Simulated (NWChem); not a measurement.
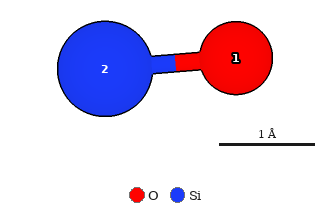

Figure 1. The structure as given in the input (ball-and-stick view, seen at an oblique angle; atoms are numbered from 1 in the order of the input). Bond lengths as drawn: O–Si 1.39 Å.

# Geometry relaxation, with input and output: SiO (part 1 of 4)

SiO, computed with B1B95/jorge-DZP, RKS (NWChem 7.3.0).

The atoms were displaced at random from an optimised geometry.

**Input**
```
start job
memory 2200 mb

geometry units angstroms noautosym noautoz
 load format xyz job.xyz
end

basis spherical bse
 * library jorge-DZP
end

basis "cd basis" spherical
 * library "weigend coulomb fitting"
end

dft
 xc b1b95
 mult 1
 grid xfine
 direct
 noprint "final vectors analysis"
end

driver
 loose
 maxiter 50
end

task dft optimize
```

**File job.xyz**
```
2

O     -0.612378     0.177010    -0.244108
Si     0.607339    -0.166633     0.317612
```

Command:
```bash
nwchem job.nw > job.out
```

**Output**
```
Northwest Computational Chemistry Package (NWChem) 7.3.0
             --------------------------------------------------------

           Job information
           ---------------

    nwchem branch   = 7.3.0
    use scalapack   = T
    input           = job.nw
    prefix          = job.
    data base       = ./job.db
    status          = startup
    nproc           =        1

           Memory information
           ------------------

    heap     =     72089598 doubles =      550.0 Mbytes
    stack    =     72089595 doubles =      550.0 Mbytes
    global   =    144179200 doubles =     1100.0 Mbytes (distinct from heap & stack)
    total    =    288358393 doubles =     2200.0 Mbytes
    verify   = yes
    hardfail = no

           Directory information
           ---------------------

  0 permanent = .
  0 scratch   = .

                                NWChem Input Module
                                -------------------

 Scaling coordinates for geometry "geometry" by  1.889725989
 (inverse scale =  0.529177249)

                             Geometry "geometry" -> ""
                             -------------------------

 Output coordinates in angstroms (scale by  1.889725989 to convert to a.u.)

  No.       Tag          Charge          X              Y              Z
 ---- ---------------- ---------- -------------- -------------- --------------
    1 O                    8.0000    -0.77618355     0.21868191    -0.35745818
    2 Si                  14.0000     0.44353345    -0.12496109     0.20426182

      Atomic Mass
      -----------

      O                 15.994910
      Si                27.976930

 Effective nuclear repulsion energy (a.u.)      42.7580872697

            Nuclear Dipole moment (a.u.)
            ----------------------------
        X                 Y               Z
 ---------------- ---------------- ----------------
    -0.0000000000    -0.0000000000     0.0000000000

            XYZ format geometry
            -------------------
     2
 geometry
 O                    -0.77618355     0.21868191    -0.35745818
 Si                    0.44353345    -0.12496109     0.20426182

 ==============================================================================
                                internuclear distances
 ------------------------------------------------------------------------------
       center one      |      center two      | atomic units |  angstroms
 ------------------------------------------------------------------------------
    2 Si               |   1 O                |     2.61939  |     1.38612
 ------------------------------------------------------------------------------
                         number of included internuclear distances:          1
 ==============================================================================

 Summary of "ao basis" -> "" (spherical)
 ------------------------------------------------------------------------------
       Tag                 Description            Shells   Functions and Types
 ---------------- ------------------------------  ------  ---------------------
 *                         jorge-DZP                  on all atoms

 Summary of "cd basis" -> "" (spherical)
 ------------------------------------------------------------------------------
       Tag                 Description            Shells   Functions and Types
 ---------------- ------------------------------  ------  ---------------------
 *                  weigend coulomb fitting           on all atoms

                           NWChem Geometry Optimization
                           ----------------------------

 maximum gradient threshold         (gmax) =   0.004500
 rms gradient threshold             (grms) =   0.003000
 maximum cartesian step threshold   (xmax) =   0.018000
 rms cartesian step threshold       (xrms) =   0.012000
 fixed trust radius                (trust) =   0.300000
 maximum step size to saddle      (sadstp) =   0.100000
 energy precision                  (eprec) =   5.0D-06
 maximum number of steps          (nptopt) =   50
 initial hessian option           (inhess) =    0
 line search option               (linopt) =    1
 hessian update option            (modupd) =    1
 saddle point option              (modsad) =    0
 initial eigen-mode to follow     (moddir) =    0
 initial variable to follow       (vardir) =    0
 follow first negative mode     (firstneg) =    T
 apply conjugacy                    (opcg) =    F
 source of zmatrix                         =

          -------------------
          Energy Minimization
          -------------------

 Using diagonal initial Hessian

          --------
          Step   0
          --------

                         Geometry "geometry" -> "geometry"
                         ---------------------------------

 Output coordinates in angstroms (scale by  1.889725989 to convert to a.u.)

  No.       Tag          Charge          X              Y              Z
 ---- ---------------- ---------- -------------- -------------- --------------
    1 O                    8.0000    -0.77618355     0.21868191    -0.35745818
    2 Si                  14.0000     0.44353345    -0.12496109     0.20426182

      Atomic Mass
      -----------

      O                 15.994910
      Si                27.976930

 Effective nuclear repulsion energy (a.u.)      42.7580872697

            Nuclear Dipole moment (a.u.)
            ----------------------------
        X                 Y               Z
 ---------------- ---------------- ----------------
    -0.0000000000    -0.0000000000     0.0000000000

                                 NWChem DFT Module
                                 -----------------

                      Basis "ao basis" -> "ao basis" (spherical)
                      -----
  [basis functions not shown]

 Summary of "ao basis" -> "ao basis" (spherical)
 ------------------------------------------------------------------------------
       Tag                 Description            Shells   Functions and Types
 ---------------- ------------------------------  ------  ---------------------
 O                         jorge-DZP                 7       15   4s2p1d
 Si                        jorge-DZP                12       24   7s4p1d

                      Basis "cd basis" -> "cd basis" (spherical)
                      -----
  [basis functions not shown]

 Summary of "cd basis" -> "cd basis" (spherical)
 ------------------------------------------------------------------------------
       Tag                 Description            Shells   Functions and Types
 ---------------- ------------------------------  ------  ---------------------
 O                  weigend coulomb fitting         15       49   6s4p3d1f1g
 Si                 weigend coulomb fitting         17       51   8s4p3d1f1g

 Summary of "ao basis" -> "ao basis" (spherical)
 ------------------------------------------------------------------------------
       Tag                 Description            Shells   Functions and Types
 ---------------- ------------------------------  ------  ---------------------
 O                         jorge-DZP                 7       15   4s2p1d
 Si                        jorge-DZP                12       24   7s4p1d

  Caching 1-el integrals

            General Information
            -------------------
          SCF calculation type: DFT
          Wavefunction type:  closed shell.
          No. of atoms     :     2
          No. of electrons :    22
           Alpha electrons :    11
            Beta electrons :    11
          Charge           :     0
          Spin multiplicity:     1
          Use of symmetry is: off; symmetry adaption is: off
          Maximum number of iterations:  50
          This is a Direct SCF calculation.
          AO basis - number of functions:    39
                     number of shells:    19
          A Charge density fitting basis will be used.
          CD basis - number of functions:   100
                     number of shells:    32
          Convergence on energy requested:  1.00D-06
          Convergence on density requested:  1.00D-05
          Convergence on gradient requested:  5.00D-04

              XC Information
              --------------
                        B1B95 Method XC Functional
                     Hartree-Fock (Exact) Exchange  0.280
                    Becke 1988 Exchange Functional  0.720
                         B95 Correlation Potential  1.000

             Grid Information
             ----------------
          Grid used for XC integration:  xfine
          Radial quadrature: Mura-Knowles
          Angular quadrature: Lebedev.
          Tag              B.-S. Rad. Rad. Pts. Rad. Cut. Ang. Pts.
          ---              ---------- --------- --------- ---------
          O                   0.60      100           7.0      1454
          Si                  1.10      125           7.0      1454
          Grid pruning is: on
          Number of quadrature shells:   225
          Spatial weights used:  Erf1

          Convergence Information
          -----------------------
          Convergence aids based upon iterative change in
          total energy or number of iterations.
          Levelshifting, if invoked, occurs when the
          HOMO/LUMO gap drops below (HL_TOL):  1.00D-02
          DIIS, if invoked, will attempt to extrapolate
          using up to (NFOCK): 10 stored Fock matrices.

                    Damping( 0%)  Levelshifting(0.5)       DIIS
                  --------------- ------------------- ---------------
          dE  on:    start            ASAP                start
          dE off:    2 iters         50 iters            50 iters

      Screening Tolerance Information
      -------------------------------
          Density screening/tol_rho:  1.00D-10
          AO Gaussian exp screening on grid/accAOfunc:  14
          CD Gaussian exp screening on grid/accCDfunc:  20
          XC Gaussian exp screening on grid/accXCfunc:  20
          Schwarz screening/accCoul:  1.00D-08

      Superposition of Atomic Density Guess
      -------------------------------------

 Sum of atomic energies:        -363.60858094

      Non-variational initial energy
      ------------------------------

 Total energy =    -363.877487
 1-e energy   =    -588.129867
 2-e energy   =     181.494293
 HOMO         =      -0.345162
 LUMO         =      -0.013859

   Time after variat. SCF:      0.2

      3 Center 2 Electron Integral Information
      ----------------------------------------
          Maximum number of 3-center 2e- integrals is:          152100.
            This is reduced with Schwarz screening to:          127300.
            Incore requires a per proc buffer size of:          115301.
          Minimum dble words available (all nodes) is:       144166332
                   This is reduced (for later use) to:       143686126
                      proc 0 Suggested buffer size is:          115301
                         Max Suggested buffer size is:          115301
                              no. integral batches is:            1000

          Incore memory use for 3-center 2e- integrals is turned off.
   Time prior to 1st pass:      0.2

 Grid_pts file          = ./job.gridpts.0
 Record size in doubles =  12289        No. of grid_pts per rec  =   3070
 Max. records in memory =    119        Max. recs in file   = *********

 Grid integrated density:      22.000000387774
 Requested integration accuracy:   0.10E-07

           Memory utilization after 1st SCF pass:
           Heap Space remaining (MW):       37.06            37060222
          Stack Space remaining (MW):       72.09            72089204

   convergence    iter        energy       DeltaE   RMS-Dens  Diis-err    time
 ---------------- ----- ----------------- --------- --------- ---------  ------
 d= 0,ls=0.0,diis     1   -364.5741075021 -4.07D+02  5.02D-02  1.99D+00     0.8
 Grid integrated density:      22.000000377683
 Requested integration accuracy:   0.10E-07
 d= 0,ls=0.0,diis     2   -363.6068999614  9.67D-01  3.98D-02  9.23D+00     1.4
 Grid integrated density:      22.000000392431
 Requested integration accuracy:   0.10E-07
 d= 0,ls=0.0,diis     3   -364.6932635353 -1.09D+00  4.53D-03  1.46D-01     2.0
 Grid integrated density:      22.000000384329
 Requested integration accuracy:   0.10E-07
 d= 0,ls=0.0,diis     4   -364.7094550603 -1.62D-02  9.54D-04  5.49D-04     2.5
 d= 0,ls=0.0,diis     5   -364.7095417765 -8.67D-05  2.37D-04  1.29D-04     3.2
  Resetting Diis
 d= 0,ls=0.0,diis     6   -364.7095562547 -1.45D-05  2.97D-05  6.91D-06     3.9
 d= 0,ls=0.0,diis     7   -364.7095570000 -7.45D-07  1.64D-05  1.70D-07     4.9
 d= 0,ls=0.0,diis     8   -364.7095569327  6.73D-08  1.05D-05  8.24D-07     5.4
 d= 0,ls=0.0,diis     9   -364.7095570183 -8.56D-08  4.89D-07  8.69D-10     6.0

         Total DFT energy =     -364.709557018339
      One electron energy =     -590.133415428621
           Coulomb energy =      212.247905047721
    Exchange-Corr. energy =      -29.582133907180
 Nuclear repulsion energy =       42.758087269741

 Numeric. integr. density =       22.000000047148

     Total iterative time =      5.8s

 center of mass
 --------------
 x =  -0.00026995 y =   0.00007606 z =  -0.00012432

 moments of inertia (a.u.)
 ------------------
          15.758470542470          15.232509868087         -24.899111703430
          15.232509868087          65.532715066630           7.015074351757
         -24.899111703430           7.015074351757          58.357457496676

     Multipole analysis of the density
     ---------------------------------

     L   x y z        total         alpha         beta         nuclear
     -   - - -        -----         -----         ----         -------
     0   0 0 0     -0.000000    -11.000000    -11.000000     22.000000

     1   1 0 0      0.877576      0.438788      0.438788     -0.000000
     1   0 1 0     -0.247248     -0.123624     -0.123624     -0.000000
     1   0 0 1      0.404153      0.202077      0.202077      0.000000

     2   2 0 0    -14.053898    -20.550202    -20.550202     27.046506
     2   1 1 0      0.617496      4.118788      4.118788     -7.620081
     2   1 0 1     -1.009360     -6.732585     -6.732585     12.455810
     2   0 2 0    -12.036149     -7.091515     -7.091515      2.146881
     2   0 1 1      0.284377      1.896838      1.896838     -3.509299
     2   0 0 2    -12.327020     -9.031666     -9.031666      5.736312

            General Information
            -------------------
          SCF calculation type: DFT
          Wavefunction type:  closed shell.
          No. of atoms     :     2
          No. of electrons :    22
           Alpha electrons :    11
            Beta electrons :    11
          Charge           :     0
          Spin multiplicity:     1
          Use of symmetry is: off; symmetry adaption is: off
          Maximum number of iterations:  50
          This is a Direct SCF calculation.
          AO basis - number of functions:    39
                     number of shells:    19
          A Charge density fitting basis will be used.
          CD basis - number of functions:   100
                     number of shells:    32
          Convergence on energy requested:  1.00D-06
          Convergence on density requested:  1.00D-05
          Convergence on gradient requested:  5.00D-04

              XC Information
              --------------
                        B1B95 Method XC Functional
                     Hartree-Fock (Exact) Exchange  0.280
                    Becke 1988 Exchange Functional  0.720
                         B95 Correlation Potential  1.000

             Grid Information
             ----------------
          Grid used for XC integration:  xfine
          Radial quadrature: Mura-Knowles
          Angular quadrature: Lebedev.
          Tag              B.-S. Rad. Rad. Pts. Rad. Cut. Ang. Pts.
          ---              ---------- --------- --------- ---------
          O                   0.60      100           7.0      1454
          Si                  1.10      125           7.0      1454
          Grid pruning is: on
          Number of quadrature shells:   225
          Spatial weights used:  Erf1

          Convergence Information
          -----------------------
          Convergence aids based upon iterative change in
          total energy or number of iterations.
          Levelshifting, if invoked, occurs when the
          HOMO/LUMO gap drops below (HL_TOL):  1.00D-02
          DIIS, if invoked, will attempt to extrapolate
          using up to (NFOCK): 10 stored Fock matrices.

                    Damping( 0%)  Levelshifting(0.5)       DIIS
                  --------------- ------------------- ---------------
          dE  on:    start            ASAP                start
          dE off:    2 iters         50 iters            50 iters

      Screening Tolerance Information
      -------------------------------
          Density screening/tol_rho:  1.00D-10
          AO Gaussian exp screening on grid/accAOfunc:  14
          CD Gaussian exp screening on grid/accCDfunc:  20
          XC Gaussian exp screening on grid/accXCfunc:  20
          Schwarz screening/accCoul:  1.00D-08

  int_init: cando_txs set to always be  F
  intd_init: cando_txs set to always be  F

                            NWChem DFT Gradient Module
                            --------------------------

  charge          =   0.00
  wavefunction    = closed shell
```

Timing: the NWChem run behind this (2 atoms in its input) took 24 s on one thread of AMD EPYC 7R43 (Zen 3). The host was shared with other jobs.
